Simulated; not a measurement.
# Energy of PtS$_{2}$ along a shift of atoms along one path

System: PtS$_{2}$ (slab, 6 atoms in the cell).
Method: DFT PBE+D3(BJ), scalar-relativistic, plane waves, PAW, PAW set soft_1, no spin polarisation.

The 6 runs differ only in the geometry, by a shift of atoms along one path in a fixed cell. The shift s is measured from run 4: Pt4 moves along the Cartesian direction (0.00, 0.00, 1.00), and S5 and S6 with it in fixed proportion.

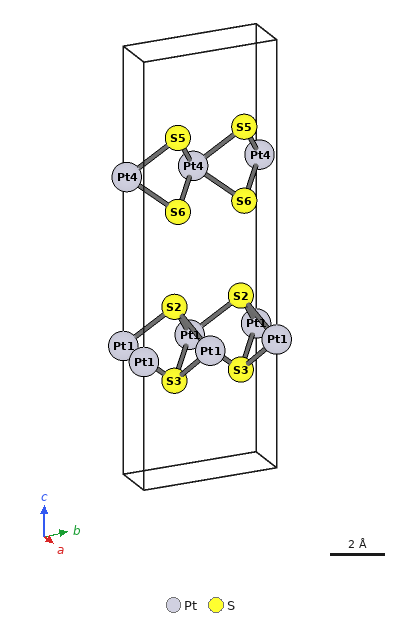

Figure 1. The structure of run 4 (ball-and-stick view of the 1 × 2 repeat of the cell, with the vacuum cut short, seen slightly off an axis; atoms are numbered from 1 in the order of the input). An atom can appear more than once, as a periodic image.

## Input of run 4
```yaml
crystal:
  lattice:
    - [3.4284635896, 0.0, 0.0]
    - [-1.7142317948, 2.9691365645, 0.0]
    - [0.0, 0.0, 23.1690059799]
  atoms:
    - { symbol: Pt, position: [0.0, 0.0, 0.2553951387] }
    - { symbol: S, position: [0.3333333333, 0.6666666667, 0.3165652854] }
    - { symbol: S, position: [0.3333333333, 0.6666666667, 0.194224992] }
    - { symbol: Pt, position: [0.1666666667, 0.0, 0.539157981] }
    - { symbol: S, position: [0.5, 0.6666666667, 0.6003281277] }
    - { symbol: S, position: [0.5, 0.6666666667, 0.4779878342] }
basis:
  ecutwfc: 420
kpoints:
  mp_grid: { grid: [12, 12, 1] }
hamiltonian:
  xc: pbe
  pseudopotentials: { kind: paw, paw: { folder: soft_1 } }
  dispersion: d3bj
scf:
  occupations: { method: gaussian, width: 0.1 }
output:
  forces: true
  eigenvalues: true
efield:
  axis: 3
  dipole_correction: true
  ramp_width: 0.04
```

Command:
```bash
dft run input.yaml --threads 1 --pin off --max-ram 3072MiB --backend cpu --events-out ev --progress --plain --runs-dir out
```

Run 3 differs from it as follows:
```diff
-    - { symbol: Pt, position: [0.1666666667, 0.0, 0.539157981] }
-    - { symbol: S, position: [0.5, 0.6666666667, 0.6003281277] }
-    - { symbol: S, position: [0.5, 0.6666666667, 0.4779878342] }
+    - { symbol: Pt, position: [0.1666666667, 0.0, 0.5270728703] }
+    - { symbol: S, position: [0.5, 0.6666666667, 0.5882430171] }
+    - { symbol: S, position: [0.5, 0.6666666667, 0.4659027236] }
```

## Results, with one run withheld

| run | shift s of Pt4 (Å) | free energy per atom, from the lowest run given (meV) | force along the path (eV/Å) |
| --- | --- | --- | --- |
| 1 | −0.8000 | 0.00 | −0.109 |
| 2 | −0.5300 | 7.33 | −0.199 |
| 3 | −0.2800 | ? | ? |
| 4 | 0.0000 | 23.96 | −0.158 |
| 5 | 0.4000 | 32.90 | −0.113 |
| 6 | 1.0000 | 41.70 | −0.067 |

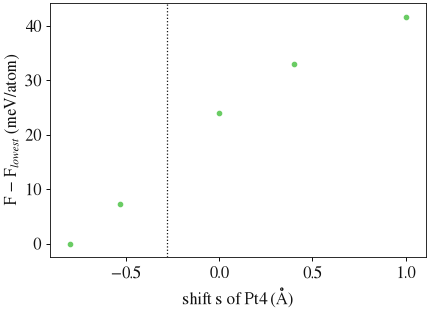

Figure 2. Free energy per atom of the runs given; the dotted line marks run 3.

Estimate the energy of run 3 from the others.

A cubic polynomial in the coordinate, fitted to the 5 runs given, misses them by at most 0.58 meV per atom. With x = s − 0.0140, it reads F = 23.762 + 27.367 x − 5.6387 x² − 3.7805 x³ (meV per atom). At run 3 it gives 15.32 meV per atom, and the run itself gives 15.74. The slope of the fit gives a force −dF/ds of −0.178 eV/Å along the path (summed over the atoms that move), and the printed forces give −0.194 eV/Å. The fit has no minimum inside this range.

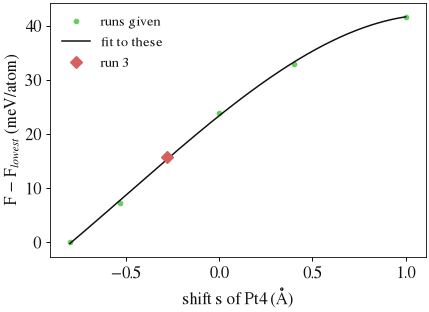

Figure 3. The fit and the withheld run.

## Output, shortened to warnings, some set-up lines, iterations and results (run 3)
```
Basis set: ecut = 420 eV, 4565 PW (Γ), exchange–correlation on 48×48×320 points (8 copies of the dense FFT grid, shifted against one another)
Symmetry: 1 space group operations
k-points: 74 of 144 (time reversal used)
Initial density: superposition of atomic densities (neutral atoms: chi_scale 0, normalization atom)
[...]
SCF iter   1: F=—  HF=-28660.299426 eV  |F-HF|=—  |Δ(HF+E_count)|=         —  Δρ=6.25e-2  dr2=1.26e1  ethr=3.10e-3  p=-0.000 e·Å  D=-3.30e-6 V/Å  ΔV_dip=0.00 eV  …
SCF iter   2: F=—  HF=-28658.561722 eV  |F-HF|=—  |Δ(HF+E_count)|=    1.74e0  Δρ=1.83e-2  dr2=1.33e0  ethr=3.10e-3  p=-0.000 e·Å  D=-2.42e-4 V/Å  ΔV_dip=0.01 eV  …
SCF iter   3: F=—  HF=-28658.391794 eV  |F-HF|=—  |Δ(HF+E_count)|=   1.70e-1  Δρ=1.14e-2  dr2=4.04e-1  ethr=2.21e-3  p=0.000 e·Å  D=1.93e-4 V/Å  ΔV_dip=-0.00 eV  …
SCF iter   4: F=—  HF=-28658.250555 eV  |F-HF|=—  |Δ(HF+E_count)|=   1.41e-1  Δρ=1.72e-3  dr2=1.81e-2  ethr=6.74e-4  p=0.000 e·Å  D=2.92e-5 V/Å  ΔV_dip=-0.00 eV  …
SCF iter   5: F=—  HF=-28658.247918 eV  |F-HF|=—  |Δ(HF+E_count)|=   2.64e-3  Δρ=3.65e-4  dr2=3.04e-4  ethr=3.02e-5  p=0.000 e·Å  D=1.57e-5 V/Å  ΔV_dip=-0.00 eV  …
SCF iter   6: F=—  HF=-28658.248117 eV  |F-HF|=—  |Δ(HF+E_count)|=   1.99e-4  Δρ=6.56e-5  dr2=1.06e-5  ethr=5.07e-7  p=0.000 e·Å  D=1.58e-5 V/Å  ΔV_dip=-0.00 eV  …
SCF iter   7: F=—  HF=-28658.247968 eV  |F-HF|=—  |Δ(HF+E_count)|=   1.50e-4  Δρ=1.97e-5  dr2=1.26e-6  ethr=1.77e-8  p=0.000 e·Å  D=4.29e-6 V/Å  ΔV_dip=-0.00 eV  …
SCF iter   8: F=—  HF=-28658.247969 eV  |F-HF|=—  |Δ(HF+E_count)|=   1.38e-6  Δρ=1.07e-5  dr2=4.00e-7  ethr=2.10e-9  p=0.000 e·Å  D=2.37e-6 V/Å  ΔV_dip=-0.00 eV  …
SCF iter   9: F=-28658.247969 eV  HF=-28658.247969 eV  |F-HF|=3.89e-8  |Δ(HF+E_count)|=   1.03e-7  Δρ=2.60e-6  dr2=1.97e-8  ethr=1.67e-10  p=-0.000 e·Å  D=-3.19e-7 V/Å  …
SCF 1 converged in 9 iterations: F = -28658.247969 eV  dr2 = 1.97e-8
SCF converged after 9 iterations
Free energy (F): -28658.247969 eV
Harris-Foulkes:  -28658.247969 eV  (|F-HF|=3.89e-8)
Internal energy: -28658.226842 eV  (E = F + TS)
E sigma→0 (E₀):  -28658.237405 eV
Entropy (-TS):   -0.021127 eV (-3.521 meV/atom)
Fermi energy:    2.454580 eV
Dipole field:    D = -0.000032 V/Å  (p = -0.000042 e·Å, saw-weighted, corrected)
Work function:   Φ+ = 5.2427 eV   Φ− = 5.2420 eV
Levels:          The Fermi level and band energies are counted from a zero that moves with the ramp; work functions are not
--- Per-component energies (eV) ---
  E_band       = -1142.795526
  E_kinetic    = 1608.112257
  E_local      = -38857.195211  (includes V_loc(G=0)·N_el)
  E_nonlocal   = 546.595429
  E_hartree    = 18550.206750
  E_xc         = -815.378503
  E_vxc        = -867.172999  (∫ρ·V_xc dr)
  E_paw        = -21401.560028  (= ΣΔE_a)
  E_vpaw       = -673.564776  (= ΣTr[D̂ρ^β])
  E_aug_tail   = 0.002248  (compensation charges beyond the density's cutoff)
  E_efield     = 0.000000  (sawtooth field / dipole correction)
  E_vefield    = 0.000000  (∫n·V_field dr)
  E_ewald      = 11712.913392
  E_disp       = -1.923176  (pairwise vdW)
  E_smearing   = -0.021127  (= −TS)
  E_closure    = 0.000000  (closes the sum)
  Σ components = -28658.247969   (vs F -28658.247969, Δ=0.00e0)
--- Forces (eV/Å), atoms counted from 1 ---
  atom   1  Pt    -0.00848757     0.00002717     0.36420607
  atom   2  S     -0.00388664     0.00132814    -0.02126681
  atom   3  S      0.00483019    -0.00135522    -0.14888917
  atom   4  Pt     0.00848819     0.00002725    -0.36421090
  atom   5  S     -0.00483005    -0.00135522     0.14890624
  atom   6  S      0.00388661     0.00132812     0.02125772
  max |Σ_I F_I| component: 3.15e-6 eV/Å
```

Notes: Spin–orbit coupling is left out, which matters for Pt.

Time and hardware: 6 timed runs behind this (PBE+D3(BJ) single point; inputs of 6 atoms) took 53 to 57 s of wall time each (median 54 s), on one thread of Arm Neoverse V1. The hosts were shared with other jobs. The program was a development build.
